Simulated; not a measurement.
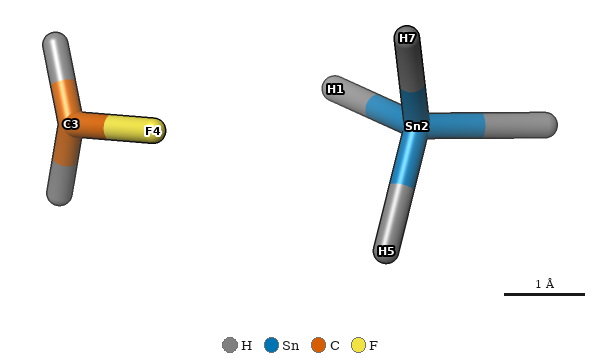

Fig. 1: The structure as given in the input (stick view, seen at a tilt; atoms are numbered from 1 in the order of the input). Sticks mark near contacts. Bond lengths as drawn: C–F 1.33 Å, C–H 1.08 Å and H–Sn 1.71 Å.

## Run report: CH₆FSn, nudged elastic band

CH₆FSn, multiplicity 2, computed with UHF/def2-SVP.

It belongs to a series of runs on one base structure; here: band between the two ends. Figures and captions count atoms from 1; the log counts them from 0 in places.

**Input**
```yaml
crystal:
  periodic: [false, false, false]
  atoms:
    - { symbol: H, position_ang: [-0.623705, 1.178351, -0.9068] }
    - { symbol: Sn, position_ang: [0.756626, 1.700154, -0.044575] }
    - { symbol: C, position_ang: [-0.98708, -2.309853, 0.09554] }
    - { symbol: F, position_ang: [-0.119655, -1.562886, 0.763262] }
    - { symbol: H, position_ang: [2.078562, 0.677616, -0.390333] }
    - { symbol: H, position_ang: [1.139228, 3.293193, -0.548398] }
    - { symbol: H, position_ang: [0.425701, 1.711111, 1.629645] }
    - { symbol: H, position_ang: [-2.022582, -2.062222, 0.283554] }
    - { symbol: H, position_ang: [-0.646895, -2.625364, -0.881795] }
magnetization:
  spin_polarized: true
  initial_magnetization: 1
basis:
  gaussian: { orbitals: def2-SVP }
hamiltonian:
  xc: hf
neb:
  order_check: false
  images: 5
  f_tol: 0.03
  max_iterations: 60
  final_atoms:
    - { symbol: H, position_ang: [-1.33582874, -0.76650859, -1.1347879] }
    - { symbol: Sn, position_ang: [1.27781144, 1.81054637, 0.91907345] }
    - { symbol: C, position_ang: [-1.1457947, -1.60866824, -0.47170394] }
    - { symbol: F, position_ang: [-0.29946289, -1.21789746, 0.51806315] }
    - { symbol: H, position_ang: [2.40082721, 0.79254319, 0.11902623] }
    - { symbol: H, position_ang: [-0.12402506, 2.00416023, -0.05085985] }
    - { symbol: H, position_ang: [1.99594302, 3.35517628, 1.1618201] }
    - { symbol: H, position_ang: [-2.08112499, -1.94681698, -0.02886216] }
    - { symbol: H, position_ang: [-0.68814529, -2.4224348, -1.03166908] }
  initial_path:
    images:
      - { positions_ang: [[-0.623705, 1.178351, -0.9068], [0.756626, 1.700154, -0.044575], [-0.98708, -2.309853, 0.09554], [-0.119655, -1.562886, 0.763262], [2.078562, 0.677616, -0.390333], [1.139228, 3.293193, -0.548398], [0.425701, 1.711111, 1.629645], [-2.022582, -2.062222, 0.283554], [-0.646895, -2.625364, -0.881795]] }
      - { positions_ang: [[-0.57531725, 0.69066288, -0.6121114], [0.73866096, 1.64998764, 0.14130376], [-0.9674809, -2.06499854, -0.01671166], [-0.23888606, -1.80611769, 0.77602622], [2.12213373, 0.71372346, -0.28917554], [0.79843895, 2.97082346, -0.69824073], [0.73329083, 2.13224162, 1.56548759], [-2.01886868, -1.8933376, 0.1094618], [-0.59177157, -2.39288524, -0.97594005]] }
      - { positions_ang: [[-0.52692951, 0.20297476, -0.3174228], [0.72069591, 1.59982128, 0.32718252], [-0.9478818, -1.82014408, -0.12896331], [-0.35811712, -2.04934937, 0.78879045], [2.16570546, 0.74983093, -0.18801807], [0.45764991, 2.64845392, -0.84808346], [1.04088065, 2.55337223, 1.50133018], [-2.01515536, -1.72445319, -0.06463041], [-0.53664815, -2.16040647, -1.0700851]] }
      - { positions_ang: [[-0.47854176, -0.28471336, -0.0227342], [0.70273087, 1.54965493, 0.51306128], [-0.9282827, -1.57528962, -0.24121497], [-0.47734818, -2.29258106, 0.80155467], [2.20927719, 0.78593839, -0.08686061], [0.11686086, 2.32608437, -0.99792618], [1.34847048, 2.97450285, 1.43717277], [-2.01144204, -1.55556879, -0.23872261], [-0.48152472, -1.92792771, -1.16423015]] }
      - { positions_ang: [[-0.76430409, -0.44531177, -0.39341877], [0.89442439, 1.63661874, 0.64839867], [-1.0007867, -1.58641583, -0.31804463], [-0.41805308, -1.93435319, 0.7070575], [2.27312719, 0.78813999, -0.01823166], [0.03656556, 2.21877633, -0.68223741], [1.56429466, 3.10139399, 1.34538855], [-2.03466969, -1.68598485, -0.16876913], [-0.55039824, -2.09276341, -1.12004313]] }
      - { positions_ang: [[-1.05006641, -0.60591018, -0.76410333], [1.08611791, 1.72358255, 0.78373606], [-1.0732907, -1.59754203, -0.39487428], [-0.35875799, -1.57612533, 0.61256032], [2.3369772, 0.79034159, 0.05039729], [-0.04372975, 2.11146828, -0.36654863], [1.78011884, 3.22828513, 1.25360433], [-2.05789734, -1.81640091, -0.09881565], [-0.61927177, -2.2575991, -1.07585611]] }
      - { positions_ang: [[-1.33582874, -0.76650859, -1.1347879], [1.27781144, 1.81054637, 0.91907345], [-1.1457947, -1.60866824, -0.47170394], [-0.29946289, -1.21789746, 0.51806315], [2.40082721, 0.79254319, 0.11902623], [-0.12402506, 2.00416023, -0.05085985], [1.99594302, 3.35517628, 1.1618201], [-2.08112499, -1.94681698, -0.02886216], [-0.68814529, -2.4224348, -1.03166908]] }
```

Run on 2 threads of Intel Xeon @ 2.60GHz (Ice Lake), 24 GiB of memory available, shared host.

Command:
```bash
dft run input.yaml --threads 2 --pin off --max-ram 3072MiB --backend cpu --events-out ev --progress --plain --runs-dir out
```

**The program's output**
```
Engine: dft, x86_64-unknown-linux-gnu
Functional definition: HF
  exchange = exact_x
  correlation = 0
1004 factors; integrals over basis functions are off by at most 4.1e-4 eV
mean field evaluation 1: about -9629.5825 eV, gradient 1.4e1 eV
mean field evaluation 2: about -9629.6692 eV, gradient 1.4e1 eV
mean field evaluation 4: about -9630.9281 eV, gradient 2.4e0 eV
mean field evaluation 8: about -9630.9732 eV, gradient 1.2e-1 eV
mean field -9630.97344993 eV, -353.9317461768 hartree, gradient 1.6e-5 eV, S^2 0.758937; 0 other end points of the search recorded, 0 dependent functions left out
the calculation of the forces begins
reference -9630.97344993 eV, -353.9317461768 hartree; 22, 21 occupied and 62, 63 virtual orbitals, 1004 factors
1005 factors; integrals over basis functions are off by at most 1.1e-3 eV
mean field evaluation 16: about -9630.7293 eV, gradient 1.5e1 eV
mean field -9632.03809702 eV, -353.9708712356 hartree, gradient 1.5e-5 eV, S^2 0.753126; 0 other end points of the search recorded, 0 dependent functions left out
[... from here on the field's lines of each further geometry are left out, up to the last ...]
NEB iter   1: max|band force component| = 1.608e1 eV/Å  barrier→ = 3.2671 eV  barrier← = 4.3318 eV  Δτ_max = 0.2000 Å  (333 SCF iters)
NEB iter   2: max|band force component| = 3.643e0 eV/Å  barrier→ = 0.9037 eV  barrier← = 1.9683 eV  Δτ_max = 0.2000 Å  (213 SCF iters)
NEB iter   3: max|band force component| = 1.953e0 eV/Å  barrier→ = 0.2655 eV  barrier← = 1.3302 eV  Δτ_max = 0.1936 Å  (195 SCF iters)
NEB iter   4: max|band force component| = 1.307e0 eV/Å  barrier→ = 0.1141 eV  barrier← = 1.1787 eV  Δτ_max = 0.1996 Å  (196 SCF iters)
NEB iter   5: max|band force component| = 9.364e-1 eV/Å  barrier→ = 0.3471 eV  barrier← = 1.4117 eV  Δτ_max = 0.2000 Å  (202 SCF iters)
NEB iter   6: max|band force component| = 4.511e0 eV/Å  barrier→ = 0.1310 eV  barrier← = 1.1956 eV  CI = image 3  Δτ_max = 0.2000 Å  (196 SCF iters)
NEB iter   7: max|band force component| = 1.216e0 eV/Å  barrier→ = 0.0998 eV  barrier← = 1.1644 eV  CI = image 2  Δτ_max = 0.1997 Å  (194 SCF iters)
NEB iter   8: max|band force component| = 1.651e0 eV/Å  barrier→ = 0.0825 eV  barrier← = 1.1472 eV  CI = image 2  Δτ_max = 0.1975 Å  (194 SCF iters)
NEB iter   9: max|band force component| = 1.346e0 eV/Å  barrier→ = 0.1099 eV  barrier← = 1.1746 eV  CI = image 2  Δτ_max = 0.2000 Å  (193 SCF iters)
NEB iter  10: max|band force component| = 2.657e0 eV/Å  barrier→ = 0.0987 eV  barrier← = 1.1633 eV  CI = image 3  Δτ_max = 0.2000 Å  (195 SCF iters)
NEB iter  11: max|band force component| = 2.192e0 eV/Å  barrier→ = 0.0918 eV  barrier← = 1.1565 eV  CI = image 2  Δτ_max = 0.2000 Å  (192 SCF iters)
NEB iter  12: max|band force component| = 2.002e0 eV/Å  barrier→ = 0.0931 eV  barrier← = 1.1577 eV  CI = image 2  Δτ_max = 0.2000 Å  (192 SCF iters)
NEB iter  13: max|band force component| = 2.501e0 eV/Å  barrier→ = 0.3732 eV  barrier← = 1.4379 eV  CI = image 3  Δτ_max = 0.2000 Å  (199 SCF iters)
NEB iter  14: max|band force component| = 2.007e0 eV/Å  barrier→ = 0.0869 eV  barrier← = 1.1516 eV  CI = image 3  Δτ_max = 0.2000 Å  (195 SCF iters)
NEB iter  15: max|band force component| = 2.369e0 eV/Å  barrier→ = 0.0629 eV  barrier← = 1.1275 eV  CI = image 2  Δτ_max = 0.1711 Å  (191 SCF iters)
NEB iter  16: max|band force component| = 2.411e0 eV/Å  barrier→ = 0.1397 eV  barrier← = 1.2044 eV  CI = image 3  Δτ_max = 0.2000 Å  (189 SCF iters)
NEB iter  17: max|band force component| = 2.614e0 eV/Å  barrier→ = 0.0643 eV  barrier← = 1.1289 eV  CI = image 2  Δτ_max = 0.1969 Å  (193 SCF iters)
NEB iter  18: max|band force component| = 2.244e0 eV/Å  barrier→ = 0.8440 eV  barrier← = 1.9086 eV  CI = image 3  Δτ_max = 0.2000 Å  (200 SCF iters)
NEB iter  19: max|band force component| = 1.606e0 eV/Å  barrier→ = 1.0101 eV  barrier← = 2.0748 eV  CI = image 3  Δτ_max = 0.1986 Å  (175 SCF iters)
NEB iter  20: max|band force component| = 1.490e0 eV/Å  barrier→ = 0.8826 eV  barrier← = 1.9473 eV  CI = image 3  Δτ_max = 0.1948 Å  (177 SCF iters)
NEB iter  21: max|band force component| = 1.218e0 eV/Å  barrier→ = 0.8154 eV  barrier← = 1.8800 eV  CI = image 3  Δτ_max = 0.1965 Å  (183 SCF iters)
NEB iter  22: max|band force component| = 1.142e0 eV/Å  barrier→ = 0.7777 eV  barrier← = 1.8423 eV  CI = image 3  Δτ_max = 0.1871 Å  (186 SCF iters)
NEB iter  23: max|band force component| = 7.063e-1 eV/Å  barrier→ = 0.7588 eV  barrier← = 1.8234 eV  CI = image 3  Δτ_max = 0.1422 Å  (184 SCF iters)
NEB iter  24: max|band force component| = 3.982e-1 eV/Å  barrier→ = 0.7206 eV  barrier← = 1.7853 eV  CI = image 3  Δτ_max = 0.1171 Å  (181 SCF iters)
NEB iter  25: max|band force component| = 2.715e-1 eV/Å  barrier→ = 0.7114 eV  barrier← = 1.7760 eV  CI = image 3  Δτ_max = 0.1492 Å  (187 SCF iters)
NEB iter  26: max|band force component| = 2.124e-1 eV/Å  barrier→ = 0.7058 eV  barrier← = 1.7704 eV  CI = image 3  Δτ_max = 0.0752 Å  (189 SCF iters)
NEB iter  27: max|band force component| = 1.864e-1 eV/Å  barrier→ = 0.7014 eV  barrier← = 1.7661 eV  CI = image 3  Δτ_max = 0.0704 Å  (184 SCF iters)
NEB iter  28: max|band force component| = 1.248e-1 eV/Å  barrier→ = 0.6993 eV  barrier← = 1.7639 eV  CI = image 3  Δτ_max = 0.0702 Å  (187 SCF iters)
NEB iter  29: max|band force component| = 9.500e-2 eV/Å  barrier→ = 0.6983 eV  barrier← = 1.7629 eV  CI = image 3  Δτ_max = 0.0799 Å  (185 SCF iters)
NEB iter  30: max|band force component| = 6.769e-2 eV/Å  barrier→ = 0.6978 eV  barrier← = 1.7624 eV  CI = image 3  Δτ_max = 0.0788 Å  (177 SCF iters)
NEB iter  31: max|band force component| = 7.286e-2 eV/Å  barrier→ = 0.6976 eV  barrier← = 1.7622 eV  CI = image 3  Δτ_max = 0.0395 Å  (180 SCF iters)
NEB iter  32: max|band force component| = 7.921e-2 eV/Å  barrier→ = 0.6974 eV  barrier← = 1.7621 eV  CI = image 3  Δτ_max = 0.0197 Å  (179 SCF iters)
NEB iter  33: max|band force component| = 6.419e-2 eV/Å  barrier→ = 0.6975 eV  barrier← = 1.7621 eV  CI = image 3  Δτ_max = 0.0197 Å  (178 SCF iters)
NEB iter  34: max|band force component| = 5.117e-2 eV/Å  barrier→ = 0.6973 eV  barrier← = 1.7619 eV  CI = image 3  Δτ_max = 0.0197 Å  (178 SCF iters)
the calculation of the forces begins
reference -9632.00144610 eV, -353.9695243391 hartree; 22, 21 occupied and 62, 63 virtual orbitals, 1004 factors
1004 factors; integrals over basis functions are off by at most 1.2e-3 eV
mean field evaluation 1344: about -9630.1693 eV, gradient 3.6e-1 eV
mean field -9630.27618861 eV, -353.9061222957 hartree, gradient 2.6e-5 eV, S^2 0.795712; 1 other end points of the search recorded, 0 dependent functions left out
the calculation of the forces begins
reference -9630.27618861 eV, -353.9061222957 hartree; 22, 21 occupied and 62, 63 virtual orbitals, 1004 factors
NEB iter  35: max|band force component| = 2.850e-2 eV/Å  barrier→ = 0.6973 eV  barrier← = 1.7619 eV  CI = image 3  Δτ_max = 0.0000 Å  (407 SCF iters)
```

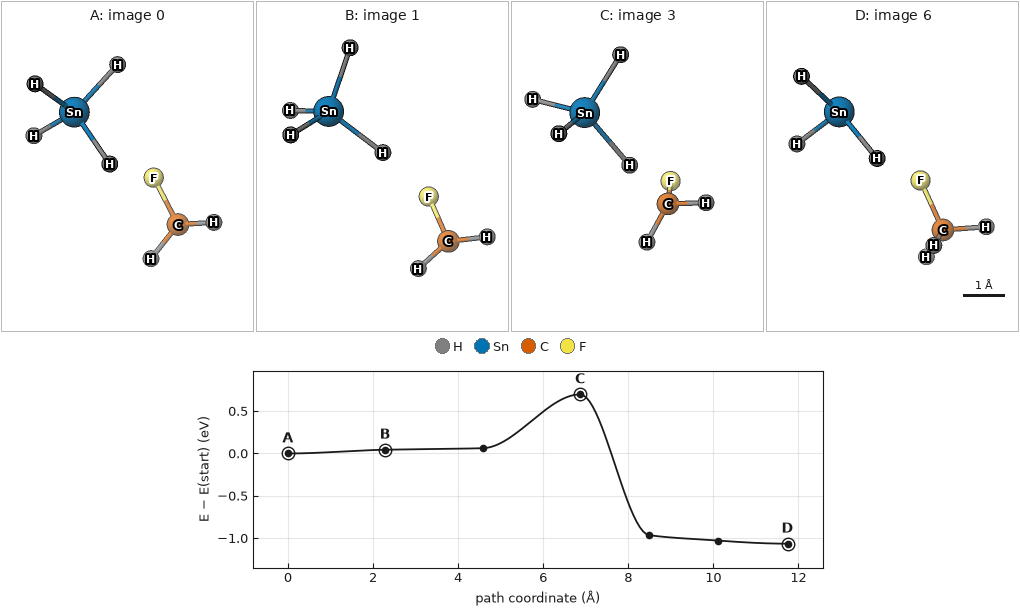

Fig. 2: Images of the last band (counted from 0; ball-and-stick, seen at a tilt) above the energy along the path; the line is a cubic interpolation that uses the forces. The highest image is number 3, 0.697 eV above the start and 1.762 eV above the end (the climbing image); the end lies 1.065 eV below the start. The path is 11.74 Å long. The band converged in 35 iterations.

```
Total energy: -9630.27618861 eV, -353.9061222957 hartree
Atom 0 at    -0.218594    -0.122159    -0.149014 Å, force     0.004945     0.012651    -0.000741 eV/Å
Atom 1 at     0.821114     1.420574     0.073091 Å, force    -0.001752    -0.002638     0.003017 eV/Å
Atom 2 at    -0.955969    -1.535130    -0.142697 Å, force    -0.011966     0.001232    -0.019278 eV/Å
Atom 3 at    -0.285075    -2.256241     0.751313 Å, force     0.010524    -0.010110     0.016163 eV/Å
Atom 4 at     2.482798     1.007004     0.048467 Å, force    -0.002188     0.000642    -0.001744 eV/Å
Atom 5 at     0.510399     2.548854    -1.180684 Å, force     0.001265    -0.000241     0.000984 eV/Å
Atom 6 at     0.448267     2.151579     1.577283 Å, force     0.002085     0.000026    -0.001089 eV/Å
Atom 7 at    -1.967445    -1.308024     0.177519 Å, force    -0.003645    -0.000760     0.000844 eV/Å
Atom 8 at    -0.835295    -1.906358    -1.155177 Å, force     0.000733    -0.000803     0.001845 eV/Å
Dipole moment:    -0.292132    -0.006918    -0.250100 e Å
this run last wrote the band of iteration 35 to [file]
```

**The last band as extended XYZ (Å, eV, eV/Å)**
```
9
Properties=species:S:1:pos:R:3:forces:R:3 image=0 energy=-9630.97345
H    -0.6237    1.1784   -0.9068   -0.0090  -0.0048  -0.0094
Sn    0.7566    1.7002   -0.0446    0.0002   0.0226  -0.0037
C    -0.9871   -2.3099    0.0955    0.0109   0.0104   0.0065
F    -0.1197   -1.5629    0.7633   -0.0121  -0.0210  -0.0255
H     2.0786    0.6776   -0.3903    0.0037   0.0007   0.0031
H     1.1392    3.2932   -0.5484    0.0010  -0.0102   0.0077
H     0.4257    1.7111    1.6296    0.0073  -0.0040  -0.0006
H    -2.0226   -2.0622    0.2836   -0.0124  -0.0027   0.0025
H    -0.6469   -2.6254   -0.8818    0.0103   0.0089   0.0192
9
Properties=species:S:1:pos:R:3:forces:R:3 image=1 energy=-9630.92917
H    -0.3534    0.8448    0.0577   -0.0046   0.0080  -0.0045
Sn    0.9544    1.9397    0.1325    0.0041  -0.0003   0.0010
C    -1.2472   -2.5900   -0.2133    0.0002  -0.0066  -0.0023
F    -0.2387   -2.3074    0.5926    0.0084   0.0039   0.0057
H     2.4327    1.0858    0.0970   -0.0003  -0.0066  -0.0027
H     0.8793    2.9978   -1.2095    0.0015   0.0027   0.0028
H     0.8565    2.8521    1.5745   -0.0042  -0.0011   0.0007
H    -2.2251   -2.4446    0.2258   -0.0008   0.0009  -0.0007
H    -1.0583   -2.3780   -1.2572   -0.0042  -0.0008   0.0001
9
Properties=species:S:1:pos:R:3:forces:R:3 image=2 energy=-9630.91139
H     0.3634    0.3492    1.0965    0.0098   0.0111   0.0191
Sn    0.9874    1.7183    0.2946    0.0042   0.0060   0.0023
C    -1.2132   -1.9949   -0.4335   -0.0254  -0.0033  -0.0335
F    -0.4664   -2.5686    0.4917    0.0173  -0.0097   0.0229
H     2.6604    1.5113    0.0152    0.0046   0.0067   0.0019
H     0.1872    1.9194   -1.2037   -0.0035  -0.0004  -0.0002
H     0.7349    3.1096    1.2551    0.0082   0.0109  -0.0006
H    -2.1789   -1.6548   -0.0850   -0.0084  -0.0053   0.0001
H    -1.0746   -2.3894   -1.4308   -0.0069  -0.0159  -0.0122
9
Properties=species:S:1:pos:R:3:forces:R:3 image=3 energy=-9630.27619
H    -0.2186   -0.1222   -0.1490    0.0049   0.0127  -0.0007
Sn    0.8211    1.4206    0.0731   -0.0018  -0.0026   0.0030
C    -0.9560   -1.5351   -0.1427   -0.0120   0.0012  -0.0193
F    -0.2851   -2.2562    0.7513    0.0105  -0.0101   0.0162
H     2.4828    1.0070    0.0485   -0.0022   0.0006  -0.0017
H     0.5104    2.5489   -1.1807    0.0013  -0.0002   0.0010
H     0.4483    2.1516    1.5773    0.0021   0.0000  -0.0011
H    -1.9674   -1.3080    0.1775   -0.0036  -0.0008   0.0008
H    -0.8353   -1.9064   -1.1552    0.0007  -0.0008   0.0018
9
Properties=species:S:1:pos:R:3:forces:R:3 image=4 energy=-9631.93770
H    -0.9753   -0.6675   -0.5109   -0.0469  -0.0379  -0.0256
Sn    1.1041    1.8370    0.1968    0.0129   0.0271   0.0099
C    -1.1361   -1.7057   -0.2287   -0.0121  -0.0122   0.0009
F    -0.1952   -2.0701    0.6779    0.0044   0.0210  -0.0043
H     2.6914    1.2075    0.0730    0.0108   0.0212   0.0023
H     0.8259    2.9903   -1.0428    0.0313   0.0266   0.0089
H     0.8656    2.5598    1.7315    0.0211   0.0173   0.0037
H    -2.1255   -1.8119    0.2135   -0.0097  -0.0328   0.0003
H    -1.0545   -2.3393   -1.1103   -0.0119  -0.0303   0.0038
9
Properties=species:S:1:pos:R:3:forces:R:3 image=5 energy=-9632.00145
H    -1.4799   -0.6808   -0.6979   -0.0158  -0.0016  -0.0075
Sn    1.2199    1.8441    0.6688   -0.0004  -0.0025   0.0209
C    -1.2269   -1.6932   -0.3872   -0.0077   0.0154  -0.0186
F    -0.0743   -1.6656    0.3293    0.0145   0.0108  -0.0030
H     2.7199    1.0762    0.3592   -0.0033   0.0018   0.0078
H     0.4814    2.2643   -0.8253   -0.0055  -0.0188   0.0089
H     1.4759    3.2710    1.5881    0.0196   0.0230  -0.0113
H    -2.0273   -2.0958    0.2314    0.0066  -0.0131   0.0007
H    -1.0884   -2.3201   -1.2664   -0.0082  -0.0151   0.0020
9
Properties=species:S:1:pos:R:3:forces:R:3 image=6 energy=-9632.03810
H    -1.3358   -0.7665   -1.1348   -0.0003  -0.0037   0.0032
Sn    1.2778    1.8105    0.9191    0.0058  -0.0047   0.0016
C    -1.1458   -1.6087   -0.4717    0.0032  -0.0018  -0.0030
F    -0.2995   -1.2179    0.5181    0.0009   0.0044   0.0039
H     2.4008    0.7925    0.1190   -0.0043   0.0030   0.0019
H    -0.1240    2.0042   -0.0509   -0.0034   0.0006  -0.0031
H     1.9959    3.3552    1.1618    0.0002  -0.0009  -0.0009
H    -2.0811   -1.9468   -0.0289    0.0024   0.0010  -0.0026
H    -0.6881   -2.4224   -1.0317   -0.0046   0.0022  -0.0009
```

**Key numbers**

| quantity | value |
| --- | --- |
| outcome | converged |
| highest image above the start | 0.697 eV |
| highest image above the end | 1.762 eV |
| wall time | 3.2 min (CPU time 5.8 min) |
| peak memory | 0.27 GiB |

Whether the highest image is a saddle point, and of what order, was not checked.
